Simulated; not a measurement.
# AlBO3: response at fixed volumes

Aim: for AlBO3, find the volume at zero pressure and see how it responds at chosen volumes.

Method: DFT PBEsol, scalar-relativistic, plane waves, PAW.

## (1) Starting point

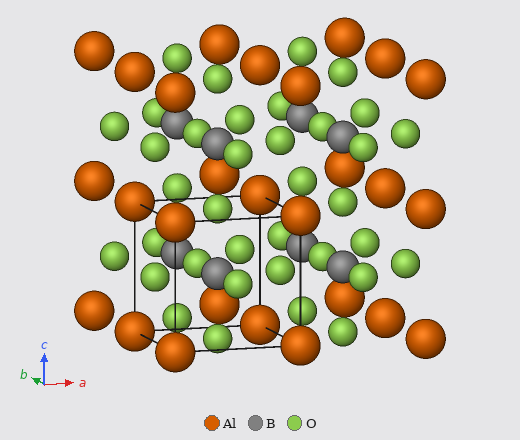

Start, viewed slightly off an axis; aluminium orange, boron grey, oxygen green. 2×2×2 cells are drawn. Atoms on the faces are drawn again on the opposite ones.

Coordinates:

```cif
data_structure
_symmetry_space_group_name_H-M 'Pm-3m'
_symmetry_Int_Tables_number 221
_cell_length_a 3.5000
_cell_length_b 3.5000
_cell_length_c 3.5000
_cell_angle_alpha 90.000
_cell_angle_beta 90.000
_cell_angle_gamma 90.000
_cell_volume 42.88
loop_
_atom_site_label
_atom_site_type_symbol
_atom_site_symmetry_multiplicity
_atom_site_Wyckoff_symbol
_atom_site_fract_x
_atom_site_fract_y
_atom_site_fract_z
_atom_site_occupancy
Al1 Al 1 a 0.00000 0.00000 0.00000 1
B1 B 1 b 0.50000 0.50000 0.50000 1
O1 O 3 c 0.50000 0.50000 0.00000 1
```

The cell was made up by rule, so the compound may not exist in this form.

This is a trial structure, the perovskite prototype, and another one may lie lower.

## (2) Coarse point 1 of the search for the rest volume

input.yaml

```yaml
crystal:
  lattice:
    - [3.5, 0.0, 0.0]
    - [0.0, 3.5, 0.0]
    - [0.0, 0.0, 3.5]
  atoms:
    - { symbol: Al, position: [0.0, 0.0, 0.0] }
    - { symbol: B, position: [0.5, 0.5, 0.5] }
    - { symbol: O, position: [0.5, 0.5, 0.0] }
    - { symbol: O, position: [0.5, 0.0, 0.5] }
    - { symbol: O, position: [0.0, 0.5, 0.5] }
basis:
  ecutwfc: 420
kpoints:
  mp_grid: { grid: [6, 6, 6] }
hamiltonian:
  xc: pbesol
scf:
  occupations: { method: gaussian, width: 0.05 }
output:
  forces: true
  stress: true
  eigenvalues: true
```

Launch:

```bash
dft run input.yaml --threads 1 --pin off --max-ram 2560MiB --backend cpu --events-out ev --progress --plain --runs-dir out
```

The log of the run (excerpt; [...] marks lines left out):

```text
[...]
SCF converged after 6 iterations
Free energy (F): -2357.439837 eV
[...]
E sigma→0 (E₀):  -2357.438553 eV
Entropy (-TS):   -0.002567 eV (-0.513 meV/atom)
Fermi energy:    8.308676 eV
[...]
--- Forces (eV/Å), atoms counted from 1 ---
  atom   1  Al    -0.00000000     0.00000000     0.00000000
  atom   2  B      0.00000000     0.00000000     0.00000000
  atom   3  O      0.00000000    -0.00000000     0.00000000
  atom   4  O      0.00000000    -0.00000000    -0.00000000
  atom   5  O      0.00000000    -0.00000000    -0.00000000
[...]
--- Stress (GPa, compression-positive) ---
      -35.198355      -0.000000       0.000000
        0.000000     -35.198355       0.000000
        0.000000       0.000000     -35.198355
  P = ⅓ Tr σ = -35.1984 GPa (-351.984 kbar)
--- Band table (eV; the first three rows and the last of 20) ---
  k-point 0: bands = ["-12.4302", "-8.1491", "-8.1491", "0.6009", "0.6009", "0.6009", "6.7353", "6.7353", "6.7353", "6.7834", "6.7834", "6.7834", "6.8250", "11.2009", "17.1603", "17.1603", "18.2757"]
[...]
```

Run time: 2.6 s. Hardware: 1 thread of Intel Xeon at 2.50GHz (Skylake/Cascade Lake), shared host; peak memory 0.3 GiB.

## (3) Coarse point 2 of the search for the rest volume

input.yaml: that of step 2 with these lines changed.

```diff
@@ -2,5 +2,5 @@
   lattice:
-    - [3.5, 0.0, 0.0]
-    - [0.0, 3.5, 0.0]
-    - [0.0, 0.0, 3.5]
+    - [3.2491121835, 0.0, 0.0]
+    - [0.0, 3.2491121835, 0.0]
+    - [0.0, 0.0, 3.2491121835]
   atoms:
```

Launch:

```bash
dft run input.yaml --threads 1 --pin off --max-ram 2560MiB --backend cpu --events-out ev --progress --plain --runs-dir out
```

The log of the run (excerpt; [...] marks lines left out):

```text
[...]
SCF converged after 6 iterations
Free energy (F): -2358.380139 eV
[...]
E sigma→0 (E₀):  -2358.379092 eV
Entropy (-TS):   -0.002093 eV (-0.419 meV/atom)
Fermi energy:    11.863688 eV
[...]
--- Forces (eV/Å), atoms counted from 1 ---
  atom   1  Al    -0.00000000     0.00000000    -0.00000000
  atom   2  B      0.00000000    -0.00000000    -0.00000000
  atom   3  O      0.00000000    -0.00000000    -0.00000000
[...]
--- Stress (GPa, compression-positive) ---
        9.030723      -0.000000      -0.000000
        0.000000       9.030723      -0.000000
        0.000000       0.000000       9.030723
  P = ⅓ Tr σ = 9.0307 GPa (90.307 kbar)
--- Band table (eV; the first three rows and the last of 20) ---
  k-point 0: bands = ["-11.3793", "-5.2316", "-5.2316", "2.1180", "2.1180", "2.1180", "9.6814", "9.6814", "9.6814", "9.8963", "9.8963", "9.8963", "10.7973", "17.8187", "20.9042", "20.9042", "23.9580"]
[...]
```

Wall time 2.5 s (1 thread of Intel Xeon at 2.50GHz (Skylake/Cascade Lake), shared host); peak memory 0.3 GiB.

## (4) Coarse point 3 of the search for the rest volume

input.yaml: that of step 3 with these lines changed.

```diff
@@ -2,5 +2,5 @@
   lattice:
-    - [3.2491121835, 0.0, 0.0]
-    - [0.0, 3.2491121835, 0.0]
-    - [0.0, 0.0, 3.2491121835]
+    - [3.282628645, 0.0, 0.0]
+    - [0.0, 3.282628645, 0.0]
+    - [0.0, 0.0, 3.282628645]
   atoms:
```

Launch:

```bash
dft run input.yaml --threads 1 --pin off --max-ram 2560MiB --backend cpu --events-out ev --progress --plain --runs-dir out
```

The log of the run (excerpt; [...] marks lines left out):

```text
[...]
SCF converged after 6 iterations
Free energy (F): -2358.410315 eV
[...]
E sigma→0 (E₀):  -2358.409333 eV
Entropy (-TS):   -0.001964 eV (-0.393 meV/atom)
Fermi energy:    11.310044 eV
[...]
--- Forces (eV/Å), atoms counted from 1 ---
  atom   1  Al    -0.00000000     0.00000000    -0.00000000
  atom   2  B      0.00000000     0.00000000     0.00000000
  atom   3  O      0.00000000    -0.00000000     0.00000000
[...]
--- Stress (GPa, compression-positive) ---
        0.208996      -0.000000       0.000000
        0.000000       0.208996      -0.000000
       -0.000000      -0.000000       0.208996
  P = ⅓ Tr σ = 0.2090 GPa (2.090 kbar)
--- Band table (eV; the first three rows and the last of 20) ---
  k-point 0: bands = ["-11.5372", "-5.6758", "-5.6758", "1.8866", "1.8866", "1.8866", "9.2319", "9.2319", "9.2319", "9.4216", "9.4216", "9.4216", "10.2055", "16.8102", "20.3462", "20.3462", "23.1064"]
[...]
```

Run time: 2.3 s. Hardware: 1 thread of Intel Xeon at 2.50GHz (Skylake/Cascade Lake), shared host; peak memory 0.3 GiB.

Symmetry fixes shape and atoms, so only the volume is sought, on a coarse mesh:

```csv
try,volume (Å³/atom),pressure (GPa)
1,8.575,-35.20
2,6.860,9.03
3,7.074,0.21
```

## (5) Single point at 0.880 V0

input.yaml

```yaml
crystal:
  lattice:
    - [3.1457, 0.0, 0.0]
    - [0.0, 3.1457, 0.0]
    - [0.0, 0.0, 3.1457]
  atoms:
    - { symbol: Al, position: [0.0, 0.0, 0.0] }
    - { symbol: B, position: [0.5, 0.5, 0.5] }
    - { symbol: O, position: [0.5, 0.5, 0.0] }
    - { symbol: O, position: [0.5, 0.0, 0.5] }
    - { symbol: O, position: [0.0, 0.5, 0.5] }
basis:
  ecutwfc: 420
kpoints:
  mp_grid: { grid: [12, 12, 12] }
hamiltonian:
  xc: pbesol
scf:
  occupations: { method: fermi_dirac, width: 0.15 }
output:
  forces: true
  stress: true
  eigenvalues: true
```

Launch:

```bash
dft run input.yaml --threads 1 --pin off --max-ram 2560MiB --backend cpu --events-out ev --progress --plain --runs-dir out
```

The log of the run (excerpt; [...] marks lines left out):

```text
Warning: RAYON_NUM_THREADS=1 ignored (pool sized by the plan → 1); use --threads N
[...]
Pseudopotentials: kind: paw
Pseudopotential: Al, paw, valence charge 3, recommended cutoff 420 eV (normal), Al.paw
Pseudopotential: B, paw, valence charge 3, recommended cutoff 420 eV (normal), B.paw
Pseudopotential: O, paw, valence charge 6, recommended cutoff 420 eV (normal), O.paw
Functional definition: PBEsol
[...]
Crystal: 5 atoms, lattice volume = 31.128 Å³
[...]
  atom   5  O      0.00000000     0.00000000     0.00000000
[...]
--- Stress (GPa, compression-positive) ---
       45.347975       0.000000      -0.000000
       -0.000000      45.347975       0.000000
        0.000000       0.000000      45.347975
  P = ⅓ Tr σ = 45.3480 GPa (453.480 kbar)
--- Band table (eV; the first three rows and the last of 84) ---
  k-point 0: bands = ["-10.8975", "-3.8068", "-3.8068", "2.8546", "2.8546", "2.8546", "11.1178", "11.1178", "11.1178", "11.4357", "11.4357", "11.4357", "12.7819", "21.1857", "22.7548", "22.7548", "26.3451"]
[...]
```

Run time: 7.3 s. Hardware: 1 thread of Intel Xeon at 2.50GHz (Skylake/Cascade Lake), shared host; peak memory 0.35 GiB.

## (6) Phonons at Γ at 0.880 V0

input.yaml: that of step 5 with these lines changed.

```diff
@@ -20,4 +20,5 @@
 output:
-  forces: true
-  stress: true
   eigenvalues: true
+phonons:
+  method: dfpt
+  eigenvectors: true
```

Launch:

```bash
dft run input.yaml --threads 1 --pin off --max-ram 2560MiB --backend cpu --events-out ev --progress --plain --runs-dir out
```

The log of the run (excerpt; [...] marks lines left out):

```text
Warning: RAYON_NUM_THREADS=1 ignored (pool sized by the plan → 1); use --threads N
zone centre: on kpoints.mp_grid the ground state, and the responses unless they are solved on pairs of k-points, stand on 343 of the mesh's 1728 k-points, reduced under 8 symmetry operations, with k and −k counted as one. Each operation leaves every solved displacement unchanged or reverses it
[...]
[... 1 set-up line as earlier in the session ...]
[...]
  k mesh reduced under 8 symmetry operations, with k and −k counted as one. Each operation leaves every solved displacement unchanged or reverses it
  ASR residual: 4.547e-5 → 0.000e0 eV/Å²; symmetrization residual: 2.040e-6 eV/Å²
  ASR residual per site (eV/Å²): 2.38e-5 8.56e-6 4.55e-5 4.55e-5 4.55e-5
  Γ frequencies (cm⁻¹): -483.80 -483.80 -483.80 -379.75 -379.75 -379.75 0.00 0.00 0.00 230.34 230.34 230.34 810.15 810.15 810.15
  non-analytic LO–TO correction: not included (Born effective charges unavailable; polar crystals: no LO–TO splitting at Γ)
```

Run time: 2.1 min. Hardware: 1 thread of Intel Xeon at 2.50GHz (Skylake/Cascade Lake), shared host; peak memory 0.9 GiB.

Optical levels at the zone centre, without the three acoustic modes (i: imaginary):

```csv
cm⁻¹,meV,modes
484i,60.0i,3
380i,47.1i,3
230,28.6,3
810,100.4,3
```

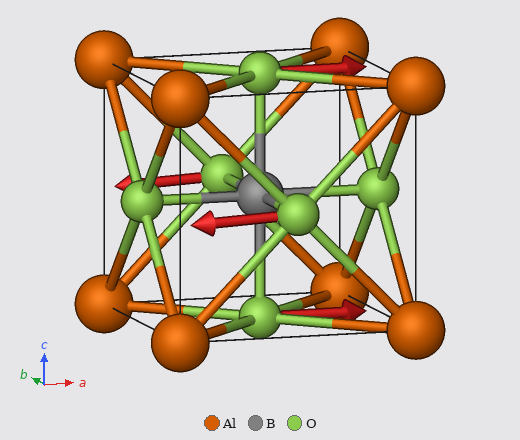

Displacements in the most unstable mode (484i cm⁻¹), as red arrows in proportion to each atom's move. It is one member of a degenerate level, so its direction within the level is arbitrary.

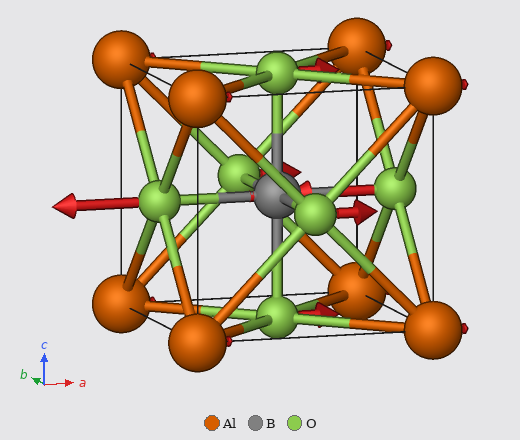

Displacements in the highest mode (810 cm⁻¹), as red arrows in proportion to each atom's move. It is one member of a degenerate level, so its direction within the level is arbitrary.

(Continued in part 2 of 4.)
